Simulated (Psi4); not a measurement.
# CGeOS: interaction calculation (part 1 of 3)

System: CGeOS.
Method: SCS-MP2/aug-cc-pVDZ, RHF (Psi4 1.11).

The geometry comes from this level: GFN2-xTB.

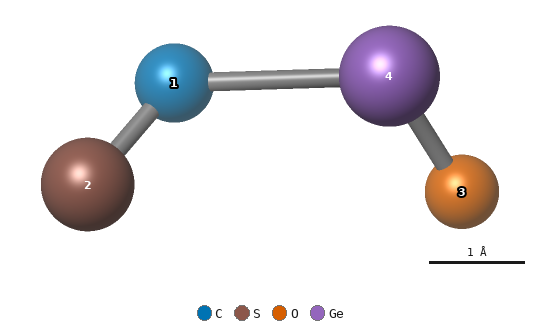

*The structure (ball-and-stick view, seen on its broad side; atoms are numbered from 1 in the order of the input). Sticks mark near contacts.*

## The input (cgeos.in)
```
memory 1600 mb

molecule m {
  0 1
  C      0.005360     0.972500    -0.816030
  S     -0.834170     1.916260     0.038730
  --
  0 1
  O     -0.163240    -1.970540     0.522640
  Ge     0.992050    -0.918220     0.254660
  symmetry c1
  no_reorient
  no_com
}

set globals {
  basis        aug-cc-pVDZ
  freeze_core  true
  df_basis_scf def2-universal-jkfit
}

result, w = energy("scs-mp2", bsse_type='nocp', return_wfn=True)
print_variables()
```

Launched with:
```bash
psi4 -i cgeos.in -o cgeos.out -n 1
```

## What the program printed
```
Psi4 1.11 release

  //>>>>>>>>>>>>>>>>>>>>>>>>>>>>>>>>>>>//
  //   ManyBody Setup: N-Body Levels 2 //
  //<<<<<<<<<<<<<<<<<<<<<<<<<<<<<<<<<<<//

    Model chemistry "(auto)" (§A):          3
        Number of 1-body computations:      2 (nocp: 2, cp: 0, vmfc_compute: 0)
        Number of 2-body computations:      1 (nocp: 1, cp: 0, vmfc_compute: 0)

    -----------------------------------------------------------------------
                               Psi4 1.11 release

    h
    h
    h

    -----------------------------------------------------------------------

    Memory:     1.5 GiB
    Threads:    1
                ecpint, einsums, f̶o̶r̶t̶e̶, gauxc, gcp, g̶d̶m̶a̶, geometric, g̶p̶u̶_̶d̶f̶c̶c̶,
                i̶n̶t̶e̶g̶r̶a̶t̶o̶r̶x̶x̶, i̶p̶i̶, libefp, m̶d̶i̶, m̶p̶2̶d̶, m̶r̶c̶c̶, ooo,
                o̶p̶e̶n̶f̶e̶r̶m̶i̶o̶n̶p̶s̶i̶4̶, pcmsolver, p̶s̶i̶4̶f̶o̶c̶k̶c̶i̶, p̶s̶i̶x̶a̶s̶,
                p̶y̶e̶i̶n̶s̶u̶m̶s̶, r̶e̶s̶p̶, s̶i̶m̶i̶n̶t̶, s̶n̶s̶m̶p̶2̶,
                v̶2̶r̶d̶m̶_̶c̶a̶s̶s̶c̶f̶

   => Loading Basis Set <=

    Name: AUG-CC-PVDZ
    Role: ORBITAL
    Keyword: BASIS

         ---------------------------------------------------------
                                   SCF
                              RHF Reference
                        1 Threads,   1525 MiB Core
         ---------------------------------------------------------

  ==> Geometry <==

    Molecular point group: c1
    Full point group: C1

    Geometry (in Bohr), charge = 0, multiplicity = 1:

       Center              X                  Y                   Z               Mass
    ------------   -----------------  -----------------  -----------------  -----------------
         C            0.010128932032     1.837758657008    -1.542073210157    12.000000000000
         S           -1.576352842073     3.621206585170     0.073189092839    31.972071174400

  Running in c1 symmetry.

  Rotational constants: A =      1.77467  B =      0.11273  C =      0.10600 [cm^-1]
  Rotational constants: A =  53203.34703  B =   3379.56227  C =   3177.70907 [MHz]
  Nuclear repulsion =   33.308678920768720

  Charge       = 0
  Multiplicity = 1
  Electrons    = 22
  Nalpha       = 11
  Nbeta        = 11

  ==> Algorithm <==

  SCF Algorithm Type is PK.
  DIIS enabled.
  MOM disabled.
  Fractional occupation disabled.
  Guess Type is SAD.
  Energy threshold   = 1.00e-08
  Density threshold  = 1.00e-08
  Integral threshold = 1.00e-12

  ==> Primary Basis <==

  Basis Set: AUG-CC-PVDZ
    Blend: AUG-CC-PVDZ
    Number of shells: 20
    Number of basis functions: 50
    Number of Cartesian functions: 54
    Spherical Harmonics?: true
    Max angular momentum: 2

  ==> Integral Setup <==

  Using in-core PK algorithm.
   Calculation information:
      Number of atoms:                   2
      Number of AO shells:              20
      Number of primitives:             78
      Number of atomic orbitals:        54
      Number of basis functions:        50

      Integral cutoff                 1.00e-12
      Number of threads:                 1

  Performing in-core PK
  Using 1626900 doubles for integral storage.
  We computed 22155 shell quartets total.
  Whereas there are 22155 unique shell quartets.

  ==> DiskJK: Disk-Based J/K Matrices <==

    J tasked:                  Yes
    K tasked:                  Yes
    wK tasked:                  No
    Memory [MiB]:             1144
    Schwarz Cutoff:          1E-12

  Minimum eigenvalue in the overlap matrix is 4.7871020509E-04.
  Reciprocal condition number of the overlap matrix is 1.1325569905E-04.
    Using symmetric orthogonalization.

  ==> Pre-Iterations <==

  SCF Guess: Superposition of Atomic Densities via on-the-fly atomic UHF (no occupation information).

   -------------------------
    Irrep   Nso     Nmo
   -------------------------
     A         50      50
   -------------------------
    Total      50      50
   -------------------------

  ==> Iterations <==

                        Total Energy        Delta E     RMS |[F,P]|

   @RHF iter SAD:  -434.68801971902474   -4.34688e+02   0.00000e+00
   @RHF iter   1:  -435.31439360223123   -6.26374e-01   2.83929e-03 ADIIS/DIIS
   @RHF iter   2:  -435.32537593728114   -1.09823e-02   2.42113e-03 ADIIS/DIIS
   @RHF iter   3:  -435.33336058251433   -7.98465e-03   3.88945e-04 ADIIS/DIIS
   @RHF iter   4:  -435.33403205023370   -6.71468e-04   1.63473e-04 ADIIS/DIIS
   @RHF iter   5:  -435.33414161460053   -1.09564e-04   4.29380e-05 DIIS
   @RHF iter   6:  -435.33415024922004   -8.63462e-06   5.83632e-06 DIIS
   @RHF iter   7:  -435.33415037136183   -1.22142e-07   1.24947e-06 DIIS
   @RHF iter   8:  -435.33415037647842   -5.11659e-09   2.40557e-07 DIIS
   @RHF iter   9:  -435.33415037673018   -2.51760e-10   2.20362e-08 DIIS
   @RHF iter  10:  -435.33415037673240   -2.21689e-12   2.77660e-09 DIIS
  Energy and wave function converged.

  ==> Post-Iterations <==

    Orbital Energies [Eh]
    ---------------------

    Doubly Occupied:

       1A    -92.004868     2A    -11.361853     3A     -9.013227
       4A     -6.694274     5A     -6.691864     6A     -6.691864
       7A     -1.111497     8A     -0.693345     9A     -0.471356
      10A     -0.466817    11A     -0.466817

    Virtual:

      12A      0.049609    13A      0.049609    14A      0.065039
      15A      0.110826    16A      0.110826    17A      0.115124
      18A      0.127854    19A      0.167188    20A      0.167188
      21A      0.247497    22A      0.322652    23A      0.332220
      24A      0.332220    25A      0.467930    26A      0.467930
      27A      0.502769    28A      0.539208    29A      0.539208
      30A      0.649086    31A      0.649086    32A      0.657958
      33A      0.788647    34A      0.788647    35A      0.832353
      36A      0.892084    37A      0.958320    38A      0.958320
      39A      1.102664    40A      1.102664    41A      1.110421
      42A      1.110421    43A      1.138668    44A      1.448710
      45A      1.678184    46A      1.678184    47A      1.867787
      48A      1.867787    49A      1.894603    50A      2.304065

    Final Occupation by Irrep:
              A
    DOCC [    11 ]
    NA   [    11 ]
    NB   [    11 ]

  @RHF Final Energy:  -435.33415037673240

   => Energetics <=

    Nuclear Repulsion Energy =             33.3086789207687204
    One-Electron Energy =                -665.9500952503400413
    Two-Electron Energy =                 197.3072659528389750
    Total Energy =                       -435.3341503767323957

Computation Completed

Properties will be evaluated at   0.000000,   0.000000,   0.000000 [a0]

Properties computed using the SCF density matrix

 Multipole Moments:

 ------------------------------------------------------------------------------------
     Multipole            Electronic (a.u.)      Nuclear  (a.u.)        Total (a.u.)
 ------------------------------------------------------------------------------------

 L = 1.  Multiply by 2.5417464519 to convert [e a0] to [Debye]
 Dipole X            :         24.8117070          -25.1608719           -0.3491649
 Dipole Y            :        -68.5733426           68.9658573            0.3925147
 Dipole Z            :          8.4369129           -8.0814138            0.3554992
 Magnitude           :                                                    0.6343214

 ------------------------------------------------------------------------------------

	total time  =          1 seconds =       0.02 minutes
 MINTS: Wrapper to libmints.

   Calculation information:
      Number of threads:                 1
      Number of atoms:                   2
      Number of AO shells:              20
      Number of SO shells:              20
      Number of primitives:             78
      Number of atomic orbitals:        54
      Number of basis functions:        50

      Number of irreps:                  1
      Integral cutoff                 1.00e-12
      Number of functions per irrep: [  50 ]

 OEINTS: Overlap, kinetic, potential, dipole, and quadrupole integrals
         stored in file 35.

      Computing two-electron integrals...done
      Computed 717500 non-zero two-electron integrals.
        Stored in file 33.

  Module OCC Options:
  ----------------------------------------------------------------------------
  ACTIVE                        => (empty)
  BASIS_RELATIVISTIC            => (empty)
  BENCH                         => (empty)
  CACHELEVEL                    => (empty)
  CCL_ENERGY                    => (empty)
  CC_MAXITER                    => (empty)
  CC_TYPE                       => (empty)
  CEPA_OS_SCALE                 => (empty)
  CEPA_SOS_SCALE                => (empty)
  CEPA_SS_SCALE                 => (empty)
  CEPA_TYPE                     => (empty)
  CI_TYPE                       => (empty)
  CUBEPROP_BASIS_FUNCTIONS      => (empty)
  CUBEPROP_FILEPATH             => (empty)
  CUBEPROP_ISOCONTOUR_THRESHOLD => (empty)
  CUBEPROP_ORBITALS             => (empty)
  CUBEPROP_TASKS                => (empty)
  CUBIC_BASIS_TOLERANCE         => (empty)
  CUBIC_BLOCK_MAX_POINTS        => (empty)
  CUBIC_GRID_OVERAGE            => (empty)
  CUBIC_GRID_SPACING            => (empty)
  CUTOFF                        => (empty)
  DDX                           => (empty)
  DEBUG                         => (empty)
  DERTYPE                       => (empty)
  DF_BASIS_CC                   => (empty)
  DIE_IF_NOT_CONVERGED          => (empty)
  DIIS_MAX_VECS                 => (empty)
  DIIS_MIN_VECS                 => (empty)
  DKH_ORDER                     => (empty)
  DOCC                          => (empty)
  DO_DIIS                       => (empty)
  DO_LEVEL_SHIFT                => (empty)
  DO_SCS                        => (empty)
  DO_SOS                        => (empty)
  E3_SCALE                      => (empty)
  EA_POLES                      => (empty)
  EKT_EA                        => (empty)
  EKT_IP                        => (empty)
  EP_EA_POLES                   => (empty)
  EP_IP_POLES                   => (empty)
  EP_MAXITER                    => (empty)
  EXTERNAL_POTENTIAL_SYMMETRY   => (empty)
  E_CONVERGENCE                 => 1e-06           !
  FREEZE_CORE                   => TRUE            !
  FREEZE_CORE_POLICY            => (empty)
  FROZEN_DOCC                   => (empty)
  FROZEN_UOCC                   => (empty)
  INTEGRAL_PACKAGE              => (empty)
  IP_POLES                      => (empty)
  LEVEL_SHIFT                   => (empty)
  LITERAL_CFOUR                 => (empty)
  LS_THC_BASIS_TOLERANCE        => (empty)
  LS_THC_DF                     => (empty)
  LS_THC_PRUNING_SCHEME         => (empty)
  LS_THC_RADIAL_POINTS          => (empty)
  LS_THC_SPHERICAL_POINTS       => (empty)
  LS_THC_S_EPSILON              => (empty)
  LS_THC_WEIGHTS_TOLERANCE      => (empty)
  MAT_NUM_COLUMN_PRINT          => (empty)
  MAX_MOGRAD_CONVERGENCE        => (empty)
  MAX_RADIAL_MOMENT             => (empty)
  MBIS_D_CONVERGENCE            => (empty)
  MBIS_MAXITER                  => (empty)
  MBIS_PRUNING_SCHEME           => (empty)
  MBIS_RADIAL_POINTS            => (empty)
  MBIS_SPHERICAL_POINTS         => (empty)
  MOGRAD_DAMPING                => (empty)
  MOLDEN_WITH_VIRTUAL           => (empty)
  MO_MAXITER                    => (empty)
  MO_READ                       => (empty)
  MO_STEP_MAX                   => (empty)
  MO_WRITE                      => (empty)
  MP2_OS_SCALE                  => (empty)
  MP2_SOS_SCALE                 => (empty)
  MP2_SOS_SCALE2                => (empty)
  MP2_SS_SCALE                  => (empty)
  MP2_TYPE                      => (empty)
  MP_TYPE                       => (empty)
  NAT_ORBS                      => (empty)
  NUM_FROZEN_DOCC               => (empty)
  NUM_FROZEN_UOCC               => (empty)
  NUM_GPUS                      => (empty)
  OCC_ORBS_PRINT                => (empty)
  OEPROP                        => (empty)
  OPT_METHOD                    => (empty)
  ORBITAL_OPTIMIZER_PACKAGE     => (empty)
  ORB_OPT                       => FALSE           !
  ORB_RESP_SOLVER               => (empty)
  ORTH_TYPE                     => (empty)
  OS_SCALE                      => (empty)
  PARENT_SYMMETRY               => (empty)
  PCG_BETA_TYPE                 => (empty)
  PCG_CONVERGENCE               => (empty)
  PCG_MAXITER                   => (empty)
  PCM                           => (empty)
  PE                            => (empty)
  PRINT                         => (empty)
  PRINT_NOONS                   => (empty)
  PROPERTIES                    => (empty)
  PROPERTIES_ORIGIN             => (empty)
  PUREAM                        => (empty)
  QC_MODULE                     => (empty)
  RAS1                          => (empty)
  RAS2                          => (empty)
  RAS3                          => (empty)
  RAS4                          => (empty)
  RELATIVISTIC                  => (empty)
  RELAXED                       => (empty)
  REMP_A                        => (empty)
  RESTRICTED_DOCC               => (empty)
  RESTRICTED_UOCC               => (empty)
  RMS_MOGRAD_CONVERGENCE        => (empty)
  R_CONVERGENCE                 => (empty)
  SCF_TYPE                      => (empty)
  SCREENING                     => (empty)
  SCS_TYPE                      => (empty)
  SOCC                          => (empty)
  SOS_TYPE                      => (empty)
  SPIN_SCALE_TYPE               => SCS             !
  SS_SCALE                      => (empty)
  SYMMETRIZE                    => (empty)
  TPDM_ABCD_TYPE                => (empty)
  WFN                           => (empty)
  WFN_TYPE                      => OMP2            !
  WRITER_FILE_LABEL             => (empty)
  ZORA_BASIS_TOLERANCE          => (empty)
  ZORA_NR_DEBUG                 => (empty)
  ZORA_PRUNING_SCHEME           => (empty)
  ZORA_RADIAL_POINTS            => (empty)
  ZORA_SPHERICAL_POINTS         => (empty)

 ==============================================================================
 ==============================================================================
 ==============================================================================

                             MP2

 ==============================================================================
 ==============================================================================
 ==============================================================================

	MO spaces per irreps...

	IRREP   FC    OCC   VIR  FV
	==============================
	   A     6     5    39    0
	==============================

	Memory is   1600 MB
	Cost of iabc is      0 MB
	Cost of abcd is     16 MB
	Switching to the incore algorithm for iabc..
	Switching to the incore algorithm for abcd..
```

The Psi4 run behind this (4 atoms in its input) took 24 s of wall time on one thread of AMD EPYC 9B45 (Zen 5). The host was shared with other jobs.
